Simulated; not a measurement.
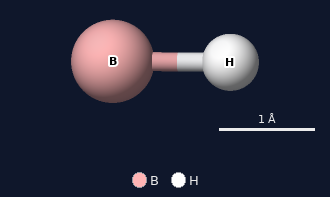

*The structure (ball-and-stick view, seen on its broad side).*

Bond lengths as drawn: B–H 1.25 Å.

Single-point calculation, with input and output: BH

System: BH.
Method: PBE/def2-TZVPP, RKS.

The geometry was optimised with wB97X-V/def2-SVP.

### The input
```yaml
crystal:
  periodic: [false, false, false]
  atoms:
    - {symbol: B, position_ang: [-1.314354, -1.035066, -0.155429]}
    - {symbol: H, position_ang: [-1.633746, -0.464834, -1.219071]}
basis:
  gaussian:
    orbitals: def2-TZVPP
hamiltonian:
  xc: {name: PBE}
```

Launch command:
```bash
dft run in.yaml --threads 1 --pin off --max-ram 3480MiB --events-out events.jsonl --progress --plain --runs-dir runs
```

### The program's output
```
Functional definition: PBE
  name "PBE"
  parameter kappa = 0.804
  parameter beta = 0.06672455060314922
  exchange = pbe_x(kappa = kappa, mu = beta*pi^2/3)
  correlation = pbe_c(beta = beta)
228 factors; their error is unknown
mean field evaluation 1: about -686.4156 eV, gradient 9.5e0 eV
mean field evaluation 2: about -686.7005 eV, gradient 4.7e0 eV
mean field evaluation 4: about -686.7966 eV, gradient 1.3e-1 eV
mean field evaluation 8: about -686.7905 eV, gradient 2.5e-2 eV
mean field -686.79052892 eV, -25.2390864144 hartree, gradient 8.9e-6 eV, S^2 0.000000; 0 other end points of the search recorded, 0 dependent functions left out
reference -686.79055704 eV, -25.2390874479 hartree; 3, 3 occupied and 42, 42 virtual orbitals, 228 factors
Total energy: -686.79055704 eV, -25.2390874479 hartree
```

### Results in brief

```tsv
quantity	value
outcome	converged
total energy	−25.239087 hartree
basis functions	45
SCF solution under orbital rotations	stable
hardware	1 thread of Arm Neoverse V1, 24 GiB of memory available, shared host
peak memory	0.085 GiB
```

Timing: the run behind this (2 atoms in its input) took 0.24 s (wall time) on one thread of Arm Neoverse V1. The machine was shared, and the program was a development build.
